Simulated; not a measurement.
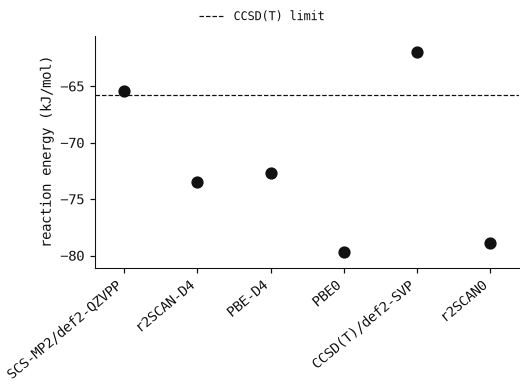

Electronic reaction energy of InSiNH₅OCl ([NH2][In]([Cl])[O][SiH3]) + HCl (Cl) → InNH₂Cl₂ ([NH2][In]([Cl])[Cl]) + SiH₄O (O[SiH3]) (SMILES in brackets) at several levels (functionals in def2-TZVPP unless a basis is named), isolated molecules at PBE0-D4 triple-zeta geometries, minima by their frequencies, no zero-point or thermal terms. The line is frozen-core CCSD(T) at the basis limit (MP2 extrapolated from triple and quadruple zeta, plus CCSD(T) less MP2 in a smaller set). No dispersion term is added to PBE0 and r2SCAN0. The distance of SCS-MP2/def2-QZVPP and CCSD(T)/def2-SVP to the limit includes basis error. Core potentials past Kr.

> Which level comes closest to the line (CCSD(T) limit), and which misses most?

Closest SCS-MP2/def2-QZVPP (−65.4 kJ/mol), against −65.8 kJ/mol; farthest PBE0 (−79.7 kJ/mol).

> Give the values.

```
             level  kJ/mol  less CCSD(T) limit
SCS-MP2/def2-QZVPP   −65.4                 0.4
         r2SCAN-D4   −73.5                −7.7
            PBE-D4   −72.7                −6.9
              PBE0   −79.7               −13.9
  CCSD(T)/def2-SVP   −61.9                 3.9
           r2SCAN0   −78.9               −13.1
     CCSD(T) limit   −65.8                 0.0
```

Caveats: outer-core shells are correlated without core-valence functions, which makes the correlated values less sure; spin-orbit coupling is left out, and with In it can shift these values; one conformer of each flexible molecule.
